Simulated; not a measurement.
# Molecular dynamics, with input and output: CH4Cl2Si (part 1 of 2)

System: CH4Cl2Si.
Method: RHF/6-31G*.

It belongs to a series of runs on one base structure; here: dynamics from the start. Figures and captions count atoms from 1; the log counts them from 0 in places.

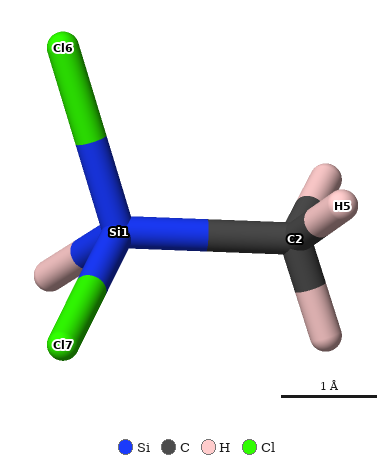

The starting structure (stick view, seen at a tilt; atoms are numbered from 1 in the order of the input). Bond lengths as drawn: Cl–Si 2.06 Å, C–H 1.08 to 1.09 Å, C–Si 1.86 Å and H–Si 1.46 Å.

Results in brief

- outcome: finished
- mean temperature over the second half: 324 K
- trajectory: 150 steps, 37.5 fs
- ensemble: nvt_langevin
- temperature in the input: 500.0 K
- time step: 0.25 fs
- potential energy (last step): −33964.8023 eV
- mean-field energy (last step): −33964.8023 eV
- largest force (length of the vector) (last step): 1.882 eV/Å
- hardware: 1 thread of Arm Neoverse V1, 24 GiB of memory available, shared host
- wall time: 4.5 min
- peak memory: 0.15 GiB

Remarks

So short a trajectory is not equilibrated. The logged temperature at the start can lie below the typed one, since it is counted over all degrees of freedom. The mean temperature stays far from the 500 K of the thermostat over the second half: the run isn't equilibrated.

Input
```yaml
crystal:
  periodic: [false, false, false]
  atoms:
    - { symbol: Si, position_ang: [0.007067, -0.00658, 0.007849] }
    - { symbol: C, position_ang: [0.007073, 0.00959, 1.871971] }
    - { symbol: H, position_ang: [-1.00742, -0.064176, 2.252274] }
    - { symbol: H, position_ang: [0.578399, -0.828949, 2.258888] }
    - { symbol: H, position_ang: [0.446773, 0.92464, 2.254669] }
    - { symbol: Cl, position_ang: [1.939824, 0.137315, -0.688775] }
    - { symbol: Cl, position_ang: [-1.079694, 1.592639, -0.70136] }
    - { symbol: H, position_ang: [-0.574322, -1.21778, -0.568816] }
basis:
  gaussian: { orbitals: "6-31G*" }
hamiltonian:
  xc: hf
md:
  timestep: 0.25
  n_steps: 150
  ensemble: nvt_langevin
  temperature: 500.0
  initial_velocities: maxwell_boltzmann
  seed: 342902
  friction: 0.01
  masses: [{ species: H, mass: 2.014 }]
```

Launched with:
```bash
dft run input.yaml --threads 1 --pin off --max-ram 2048MiB --backend cpu --events-out ev --progress --plain --runs-dir out
```

Output
```
Engine: dft, aarch64-unknown-linux-gnu
Functional definition: HF
  exchange = exact_x
  correlation = 0
852 factors; integrals over basis functions are off by at most 4.3e-4 eV
mean field evaluation 1: about -33963.3941 eV, gradient 2.3e1 eV
mean field evaluation 2: about -33963.4506 eV, gradient 2.3e1 eV
mean field evaluation 4: about -33965.0679 eV, gradient 2.0e0 eV
mean field evaluation 8: about -33965.0868 eV, gradient 2.6e-4 eV
mean field -33965.08677107 eV, -1248.1939164742 hartree, gradient 1.7e-5 eV, S^2 0.000000; 0 other end points of the search recorded, 0 dependent functions left out
the calculation of the forces begins
reference -33965.08677107 eV, -1248.1939164742 hartree; 29, 29 occupied and 51, 51 virtual orbitals, 852 factors
md step     0: t =     0.00 fs  T =   437.5 K  F+E_penalty+E_count = -33965.08677107 eV  E_kin = 0.452410 eV  (32 SCF iters)
these checks for a lower state are left out or cut short: starts, cluster_reference, orbital_swaps, neighbouring_geometries, increment
852 factors; integrals over basis functions are off by at most 4.3e-4 eV
mean field evaluation 16: about -33965.0857 eV, gradient 1.6e-5 eV
mean field -33965.08571134 eV, -1248.1938775297 hartree, gradient 1.8e-5 eV, S^2 0.000000; 0 other end points of the search recorded, 0 dependent functions left out
the calculation of the forces begins
reference -33965.08571134 eV, -1248.1938775297 hartree; 29, 29 occupied and 51, 51 virtual orbitals, 852 factors
md step     1: t =     0.25 fs  T =   451.5 K  F+E_penalty+E_count = -33965.08571134 eV  E_kin = 0.466872 eV  (25 SCF iters)
[... from here on the SCF iterations and repeated set-up lines of each step are left out, up to the last step ...]
md step     2: t =     0.50 fs  T =   436.5 K  F+E_penalty+E_count = -33965.08262229 eV  E_kin = 0.451360 eV  (24 SCF iters)
md step     3: t =     0.75 fs  T =   434.3 K  F+E_penalty+E_count = -33965.07760941 eV  E_kin = 0.449147 eV  (24 SCF iters)
md step     4: t =     1.00 fs  T =   439.2 K  F+E_penalty+E_count = -33965.07070782 eV  E_kin = 0.454169 eV  (24 SCF iters)
md step     5: t =     1.25 fs  T =   428.9 K  F+E_penalty+E_count = -33965.06223842 eV  E_kin = 0.443542 eV  (25 SCF iters)
md step     6: t =     1.50 fs  T =   415.7 K  F+E_penalty+E_count = -33965.05256312 eV  E_kin = 0.429853 eV  (24 SCF iters)
md step     7: t =     1.75 fs  T =   410.4 K  F+E_penalty+E_count = -33965.04196760 eV  E_kin = 0.424373 eV  (24 SCF iters)
md step     8: t =     2.00 fs  T =   394.8 K  F+E_penalty+E_count = -33965.03090845 eV  E_kin = 0.408284 eV  (25 SCF iters)
md step     9: t =     2.25 fs  T =   401.4 K  F+E_penalty+E_count = -33965.02004175 eV  E_kin = 0.415101 eV  (25 SCF iters)
md step    10: t =     2.50 fs  T =   386.6 K  F+E_penalty+E_count = -33965.00958436 eV  E_kin = 0.399778 eV  (25 SCF iters)
md step    11: t =     2.75 fs  T =   369.3 K  F+E_penalty+E_count = -33964.99936015 eV  E_kin = 0.381846 eV  (24 SCF iters)
md step    12: t =     3.00 fs  T =   352.2 K  F+E_penalty+E_count = -33964.98952737 eV  E_kin = 0.364242 eV  (24 SCF iters)
md step    13: t =     3.25 fs  T =   340.1 K  F+E_penalty+E_count = -33964.98015491 eV  E_kin = 0.351678 eV  (24 SCF iters)
md step    14: t =     3.50 fs  T =   335.5 K  F+E_penalty+E_count = -33964.97188765 eV  E_kin = 0.346981 eV  (24 SCF iters)
md step    15: t =     3.75 fs  T =   347.3 K  F+E_penalty+E_count = -33964.96449922 eV  E_kin = 0.359168 eV  (25 SCF iters)
md step    16: t =     4.00 fs  T =   323.3 K  F+E_penalty+E_count = -33964.95781295 eV  E_kin = 0.334292 eV  (24 SCF iters)
md step    17: t =     4.25 fs  T =   304.6 K  F+E_penalty+E_count = -33964.95197009 eV  E_kin = 0.315001 eV  (25 SCF iters)
md step    18: t =     4.50 fs  T =   320.6 K  F+E_penalty+E_count = -33964.94641608 eV  E_kin = 0.331476 eV  (24 SCF iters)
md step    19: t =     4.75 fs  T =   331.7 K  F+E_penalty+E_count = -33964.94105582 eV  E_kin = 0.342963 eV  (25 SCF iters)
md step    20: t =     5.00 fs  T =   341.3 K  F+E_penalty+E_count = -33964.93600823 eV  E_kin = 0.352948 eV  (25 SCF iters)
md step    21: t =     5.25 fs  T =   326.3 K  F+E_penalty+E_count = -33964.93182924 eV  E_kin = 0.337401 eV  (25 SCF iters)
md step    22: t =     5.50 fs  T =   341.1 K  F+E_penalty+E_count = -33964.92821603 eV  E_kin = 0.352768 eV  (25 SCF iters)
md step    23: t =     5.75 fs  T =   342.7 K  F+E_penalty+E_count = -33964.92488785 eV  E_kin = 0.354408 eV  (25 SCF iters)
md step    24: t =     6.00 fs  T =   343.7 K  F+E_penalty+E_count = -33964.92194842 eV  E_kin = 0.355413 eV  (24 SCF iters)
md step    25: t =     6.25 fs  T =   320.9 K  F+E_penalty+E_count = -33964.91884187 eV  E_kin = 0.331820 eV  (32 SCF iters)
md step    26: t =     6.50 fs  T =   317.9 K  F+E_penalty+E_count = -33964.91547879 eV  E_kin = 0.328702 eV  (25 SCF iters)
md step    27: t =     6.75 fs  T =   323.4 K  F+E_penalty+E_count = -33964.91185326 eV  E_kin = 0.334419 eV  (24 SCF iters)
md step    28: t =     7.00 fs  T =   322.1 K  F+E_penalty+E_count = -33964.90762056 eV  E_kin = 0.333067 eV  (24 SCF iters)
md step    29: t =     7.25 fs  T =   309.0 K  F+E_penalty+E_count = -33964.90234520 eV  E_kin = 0.319581 eV  (25 SCF iters)
md step    30: t =     7.50 fs  T =   324.3 K  F+E_penalty+E_count = -33964.89584246 eV  E_kin = 0.335330 eV  (25 SCF iters)
md step    31: t =     7.75 fs  T =   316.0 K  F+E_penalty+E_count = -33964.88811968 eV  E_kin = 0.326764 eV  (25 SCF iters)
md step    32: t =     8.00 fs  T =   335.9 K  F+E_penalty+E_count = -33964.87916213 eV  E_kin = 0.347367 eV  (25 SCF iters)
md step    33: t =     8.25 fs  T =   334.2 K  F+E_penalty+E_count = -33964.86886425 eV  E_kin = 0.345542 eV  (25 SCF iters)
md step    34: t =     8.50 fs  T =   316.6 K  F+E_penalty+E_count = -33964.85760570 eV  E_kin = 0.327429 eV  (25 SCF iters)
md step    35: t =     8.75 fs  T =   294.5 K  F+E_penalty+E_count = -33964.84596804 eV  E_kin = 0.304534 eV  (25 SCF iters)
md step    36: t =     9.00 fs  T =   295.3 K  F+E_penalty+E_count = -33964.83402652 eV  E_kin = 0.305374 eV  (24 SCF iters)
md step    37: t =     9.25 fs  T =   262.5 K  F+E_penalty+E_count = -33964.82221532 eV  E_kin = 0.271406 eV  (24 SCF iters)
md step    38: t =     9.50 fs  T =   250.5 K  F+E_penalty+E_count = -33964.81133445 eV  E_kin = 0.259083 eV  (24 SCF iters)
md step    39: t =     9.75 fs  T =   234.9 K  F+E_penalty+E_count = -33964.80133723 eV  E_kin = 0.242861 eV  (24 SCF iters)
md step    40: t =    10.00 fs  T =   243.0 K  F+E_penalty+E_count = -33964.79204786 eV  E_kin = 0.251271 eV  (23 SCF iters)
md step    41: t =    10.25 fs  T =   224.6 K  F+E_penalty+E_count = -33964.78371444 eV  E_kin = 0.232239 eV  (25 SCF iters)
md step    42: t =    10.50 fs  T =   215.1 K  F+E_penalty+E_count = -33964.77620569 eV  E_kin = 0.222419 eV  (24 SCF iters)
md step    43: t =    10.75 fs  T =   209.1 K  F+E_penalty+E_count = -33964.76972790 eV  E_kin = 0.216258 eV  (25 SCF iters)
md step    44: t =    11.00 fs  T =   205.6 K  F+E_penalty+E_count = -33964.76388434 eV  E_kin = 0.212656 eV  (25 SCF iters)
md step    45: t =    11.25 fs  T =   188.4 K  F+E_penalty+E_count = -33964.75864065 eV  E_kin = 0.194801 eV  (24 SCF iters)
md step    46: t =    11.50 fs  T =   188.2 K  F+E_penalty+E_count = -33964.75491071 eV  E_kin = 0.194586 eV  (24 SCF iters)
md step    47: t =    11.75 fs  T =   180.4 K  F+E_penalty+E_count = -33964.75262468 eV  E_kin = 0.186577 eV  (23 SCF iters)
md step    48: t =    12.00 fs  T =   177.8 K  F+E_penalty+E_count = -33964.75195927 eV  E_kin = 0.183853 eV  (23 SCF iters)
md step    49: t =    12.25 fs  T =   197.5 K  F+E_penalty+E_count = -33964.75246564 eV  E_kin = 0.204222 eV  (24 SCF iters)
md step    50: t =    12.50 fs  T =   201.6 K  F+E_penalty+E_count = -33964.75328889 eV  E_kin = 0.208476 eV  (23 SCF iters)
md step    51: t =    12.75 fs  T =   198.5 K  F+E_penalty+E_count = -33964.75484950 eV  E_kin = 0.205256 eV  (23 SCF iters)
md step    52: t =    13.00 fs  T =   193.1 K  F+E_penalty+E_count = -33964.75742323 eV  E_kin = 0.199685 eV  (32 SCF iters)
md step    53: t =    13.25 fs  T =   189.5 K  F+E_penalty+E_count = -33964.76040338 eV  E_kin = 0.195929 eV  (24 SCF iters)
md step    54: t =    13.50 fs  T =   209.4 K  F+E_penalty+E_count = -33964.76307521 eV  E_kin = 0.216567 eV  (24 SCF iters)
md step    55: t =    13.75 fs  T =   215.7 K  F+E_penalty+E_count = -33964.76560357 eV  E_kin = 0.223042 eV  (23 SCF iters)
md step    56: t =    14.00 fs  T =   239.7 K  F+E_penalty+E_count = -33964.76802880 eV  E_kin = 0.247850 eV  (23 SCF iters)
md step    57: t =    14.25 fs  T =   265.5 K  F+E_penalty+E_count = -33964.77010959 eV  E_kin = 0.274598 eV  (25 SCF iters)
md step    58: t =    14.50 fs  T =   265.5 K  F+E_penalty+E_count = -33964.77125210 eV  E_kin = 0.274519 eV  (25 SCF iters)
md step    59: t =    14.75 fs  T =   262.3 K  F+E_penalty+E_count = -33964.77132063 eV  E_kin = 0.271262 eV  (25 SCF iters)
md step    60: t =    15.00 fs  T =   270.9 K  F+E_penalty+E_count = -33964.77095608 eV  E_kin = 0.280162 eV  (25 SCF iters)
md step    61: t =    15.25 fs  T =   272.0 K  F+E_penalty+E_count = -33964.77037731 eV  E_kin = 0.281304 eV  (25 SCF iters)
md step    62: t =    15.50 fs  T =   267.9 K  F+E_penalty+E_count = -33964.77025436 eV  E_kin = 0.277023 eV  (25 SCF iters)
md step    63: t =    15.75 fs  T =   276.4 K  F+E_penalty+E_count = -33964.77064783 eV  E_kin = 0.285788 eV  (24 SCF iters)
md step    64: t =    16.00 fs  T =   256.1 K  F+E_penalty+E_count = -33964.77090681 eV  E_kin = 0.264834 eV  (23 SCF iters)
md step    65: t =    16.25 fs  T =   250.1 K  F+E_penalty+E_count = -33964.77133253 eV  E_kin = 0.258640 eV  (24 SCF iters)
md step    66: t =    16.50 fs  T =   253.4 K  F+E_penalty+E_count = -33964.77248507 eV  E_kin = 0.262061 eV  (23 SCF iters)
md step    67: t =    16.75 fs  T =   249.3 K  F+E_penalty+E_count = -33964.77453114 eV  E_kin = 0.257792 eV  (23 SCF iters)
md step    68: t =    17.00 fs  T =   253.9 K  F+E_penalty+E_count = -33964.77737187 eV  E_kin = 0.262547 eV  (24 SCF iters)
md step    69: t =    17.25 fs  T =   276.1 K  F+E_penalty+E_count = -33964.78064860 eV  E_kin = 0.285548 eV  (24 SCF iters)
md step    70: t =    17.50 fs  T =   288.6 K  F+E_penalty+E_count = -33964.78441910 eV  E_kin = 0.298394 eV  (24 SCF iters)
md step    71: t =    17.75 fs  T =   288.8 K  F+E_penalty+E_count = -33964.78832031 eV  E_kin = 0.298676 eV  (25 SCF iters)
md step    72: t =    18.00 fs  T =   298.9 K  F+E_penalty+E_count = -33964.79157477 eV  E_kin = 0.309078 eV  (25 SCF iters)
md step    73: t =    18.25 fs  T =   292.4 K  F+E_penalty+E_count = -33964.79448561 eV  E_kin = 0.302403 eV  (25 SCF iters)
md step    74: t =    18.50 fs  T =   277.3 K  F+E_penalty+E_count = -33964.79746555 eV  E_kin = 0.286769 eV  (25 SCF iters)
md step    75: t =    18.75 fs  T =   261.7 K  F+E_penalty+E_count = -33964.80006079 eV  E_kin = 0.270624 eV  (25 SCF iters)
md step    76: t =    19.00 fs  T =   261.8 K  F+E_penalty+E_count = -33964.80205594 eV  E_kin = 0.270684 eV  (24 SCF iters)
md step    77: t =    19.25 fs  T =   265.7 K  F+E_penalty+E_count = -33964.80342706 eV  E_kin = 0.274734 eV  (24 SCF iters)
md step    78: t =    19.50 fs  T =   253.0 K  F+E_penalty+E_count = -33964.80391510 eV  E_kin = 0.261661 eV  (24 SCF iters)
md step    79: t =    19.75 fs  T =   232.2 K  F+E_penalty+E_count = -33964.80405965 eV  E_kin = 0.240092 eV  (33 SCF iters)
md step    80: t =    20.00 fs  T =   235.3 K  F+E_penalty+E_count = -33964.80455313 eV  E_kin = 0.243270 eV  (25 SCF iters)
md step    81: t =    20.25 fs  T =   254.8 K  F+E_penalty+E_count = -33964.80533970 eV  E_kin = 0.263501 eV  (25 SCF iters)
md step    82: t =    20.50 fs  T =   272.6 K  F+E_penalty+E_count = -33964.80654377 eV  E_kin = 0.281846 eV  (25 SCF iters)
md step    83: t =    20.75 fs  T =   272.3 K  F+E_penalty+E_count = -33964.80791941 eV  E_kin = 0.281564 eV  (24 SCF iters)
md step    84: t =    21.00 fs  T =   275.1 K  F+E_penalty+E_count = -33964.80954593 eV  E_kin = 0.284429 eV  (25 SCF iters)
md step    85: t =    21.25 fs  T =   275.1 K  F+E_penalty+E_count = -33964.81146672 eV  E_kin = 0.284431 eV  (25 SCF iters)
md step    86: t =    21.50 fs  T =   257.6 K  F+E_penalty+E_count = -33964.81383159 eV  E_kin = 0.266360 eV  (24 SCF iters)
md step    87: t =    21.75 fs  T =   270.8 K  F+E_penalty+E_count = -33964.81732624 eV  E_kin = 0.280031 eV  (25 SCF iters)
md step    88: t =    22.00 fs  T =   279.8 K  F+E_penalty+E_count = -33964.82149523 eV  E_kin = 0.289386 eV  (25 SCF iters)
md step    89: t =    22.25 fs  T =   284.7 K  F+E_penalty+E_count = -33964.82608162 eV  E_kin = 0.294414 eV  (25 SCF iters)
md step    90: t =    22.50 fs  T =   290.4 K  F+E_penalty+E_count = -33964.83128123 eV  E_kin = 0.300266 eV  (25 SCF iters)
md step    91: t =    22.75 fs  T =   282.3 K  F+E_penalty+E_count = -33964.83645104 eV  E_kin = 0.291906 eV  (25 SCF iters)
md step    92: t =    23.00 fs  T =   299.2 K  F+E_penalty+E_count = -33964.84120433 eV  E_kin = 0.309432 eV  (25 SCF iters)
md step    93: t =    23.25 fs  T =   306.8 K  F+E_penalty+E_count = -33964.84605420 eV  E_kin = 0.317300 eV  (25 SCF iters)
md step    94: t =    23.50 fs  T =   313.2 K  F+E_penalty+E_count = -33964.85095196 eV  E_kin = 0.323822 eV  (25 SCF iters)
md step    95: t =    23.75 fs  T =   324.5 K  F+E_penalty+E_count = -33964.85553448 eV  E_kin = 0.335579 eV  (24 SCF iters)
md step    96: t =    24.00 fs  T =   324.8 K  F+E_penalty+E_count = -33964.85967689 eV  E_kin = 0.335907 eV  (24 SCF iters)
md step    97: t =    24.25 fs  T =   322.4 K  F+E_penalty+E_count = -33964.86331777 eV  E_kin = 0.333380 eV  (25 SCF iters)
md step    98: t =    24.50 fs  T =   315.0 K  F+E_penalty+E_count = -33964.86633772 eV  E_kin = 0.325761 eV  (25 SCF iters)
md step    99: t =    24.75 fs  T =   321.1 K  F+E_penalty+E_count = -33964.86881538 eV  E_kin = 0.331997 eV  (24 SCF iters)
md step   100: t =    25.00 fs  T =   333.6 K  F+E_penalty+E_count = -33964.87048879 eV  E_kin = 0.344959 eV  (25 SCF iters)
md step   101: t =    25.25 fs  T =   328.8 K  F+E_penalty+E_count = -33964.87093516 eV  E_kin = 0.340032 eV  (24 SCF iters)
md step   102: t =    25.50 fs  T =   331.9 K  F+E_penalty+E_count = -33964.86993518 eV  E_kin = 0.343188 eV  (24 SCF iters)
md step   103: t =    25.75 fs  T =   340.4 K  F+E_penalty+E_count = -33964.86786969 eV  E_kin = 0.352034 eV  (25 SCF iters)
md step   104: t =    26.00 fs  T =   329.3 K  F+E_penalty+E_count = -33964.86533473 eV  E_kin = 0.340479 eV  (25 SCF iters)
md step   105: t =    26.25 fs  T =   324.4 K  F+E_penalty+E_count = -33964.86259272 eV  E_kin = 0.335472 eV  (25 SCF iters)
md step   106: t =    26.50 fs  T =   322.9 K  F+E_penalty+E_count = -33964.85996198 eV  E_kin = 0.333873 eV  (32 SCF iters)
md step   107: t =    26.75 fs  T =   317.4 K  F+E_penalty+E_count = -33964.85751596 eV  E_kin = 0.328186 eV  (25 SCF iters)
md step   108: t =    27.00 fs  T =   304.6 K  F+E_penalty+E_count = -33964.85522343 eV  E_kin = 0.314967 eV  (25 SCF iters)
md step   109: t =    27.25 fs  T =   299.5 K  F+E_penalty+E_count = -33964.85289289 eV  E_kin = 0.309660 eV  (25 SCF iters)
md step   110: t =    27.50 fs  T =   283.6 K  F+E_penalty+E_count = -33964.85082584 eV  E_kin = 0.293262 eV  (24 SCF iters)
md step   111: t =    27.75 fs  T =   298.2 K  F+E_penalty+E_count = -33964.84958280 eV  E_kin = 0.308355 eV  (23 SCF iters)
md step   112: t =    28.00 fs  T =   287.4 K  F+E_penalty+E_count = -33964.84925781 eV  E_kin = 0.297171 eV  (24 SCF iters)
md step   113: t =    28.25 fs  T =   298.3 K  F+E_penalty+E_count = -33964.84952957 eV  E_kin = 0.308425 eV  (23 SCF iters)
md step   114: t =    28.50 fs  T =   305.3 K  F+E_penalty+E_count = -33964.84950027 eV  E_kin = 0.315701 eV  (24 SCF iters)
md step   115: t =    28.75 fs  T =   300.1 K  F+E_penalty+E_count = -33964.84879026 eV  E_kin = 0.310322 eV  (23 SCF iters)
md step   116: t =    29.00 fs  T =   320.5 K  F+E_penalty+E_count = -33964.84825076 eV  E_kin = 0.331433 eV  (24 SCF iters)
md step   117: t =    29.25 fs  T =   320.0 K  F+E_penalty+E_count = -33964.84764941 eV  E_kin = 0.330889 eV  (23 SCF iters)
md step   118: t =    29.50 fs  T =   315.2 K  F+E_penalty+E_count = -33964.84687828 eV  E_kin = 0.325951 eV  (25 SCF iters)
```
